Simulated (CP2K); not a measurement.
Consider 3-chloropyridine at its PBE geometry (Å).

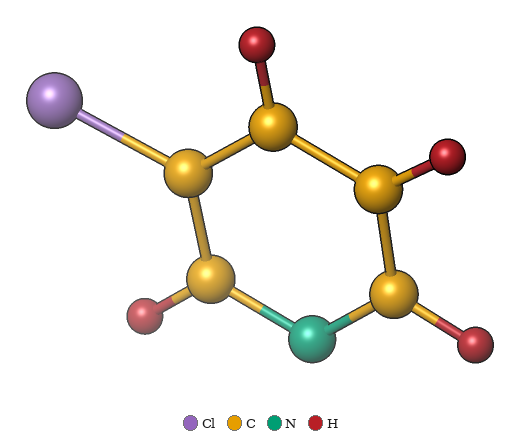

The molecule (chlorine purple, carbon orange, nitrogen teal, hydrogen red).

```xyz
11

Cl    2.9383    0.2761    0.2210
C     1.2187    0.0306    0.0893
C     0.3497    1.1208    0.0472
C    -1.0167    0.8577   -0.0566
C    -1.4468   -0.4701   -0.1139
N    -0.6100   -1.5218   -0.0751
C     0.7039   -1.2696    0.0246
H     0.7333    2.1386    0.0950
H    -1.7377    1.6742   -0.0919
H    -2.5098   -0.7078   -0.1942
H     1.3771   -2.1289    0.0546
```

Method: CP2K XAS_TDP, all-electron GAPW, PBEh(45%), aug-pc-1, TDA, GW2X-corrected core level, ZORA, spin–orbit coupling.

Where do the Cl L₂,₃-edge lines lie, and how strong are they?

Leading lines: Cl1 203.00 eV. The leading line of an atom is its first one with 35 % of the strongest within 2.5 eV of its lowest line over the strength cut. Core ionisation energies at this level: Cl1 207.18/207.33/208.76 eV; the 2p½ level lies 1.50 eV above the 2p3/2 pair.

The first six lines of each atom with a strength over 0.0003:

| atom | energy (eV) | states | strength, one atom | above the computed threshold |
| --- | --- | --- | --- | --- |
| Cl1 (bonded to C) | 203.00 | 2 | 0.0069 |  |
|  | 204.36 | 2 | 0.0004 |  |
|  | 204.51 | 2 | 0.0050 |  |
|  | 205.41 | 2 | 0.0008 |  |
|  | 205.49 | 2 | 0.0007 |  |
|  | 205.53 | 1 | 0.0016 |  |

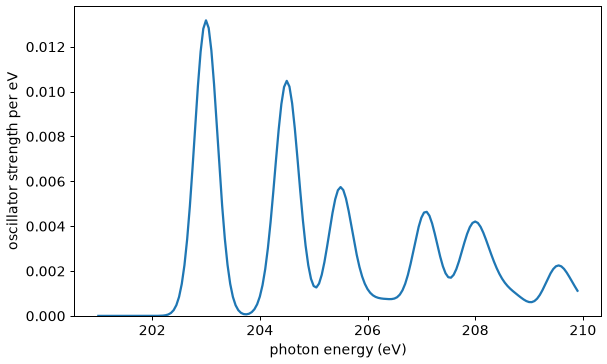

All atoms added, broadened by 0.5 eV.

Lines are vertical, at one geometry, with no vibrational structure. GW2X ionisation energies and lines can be off by 1 to 2 eV either way, and a good line position may hide errors that cancel. Rydberg lines, and the discretised continuum above threshold, depend on the basis and the box.

Measured cost: 34 s on 2 threads of Arm Neoverse V1, shared host (CP2K, core-level spectrum, PBEh(45%), all-electron, C5H4ClN, 11 atoms, basis aug-pc-1).

[Banner, clock and machine lines of the logs are left out without a mark of their own.]

[Logs are printed without paths, hosts, clocks, repeated set-up lines and the standing remarks that a program may print on its own settings, such as how far it seeks lower states.]

[Hosts, paths, dates, database ids (printed as entryN), source tags and the programs' standing remarks are cut or masked in the printed files.]
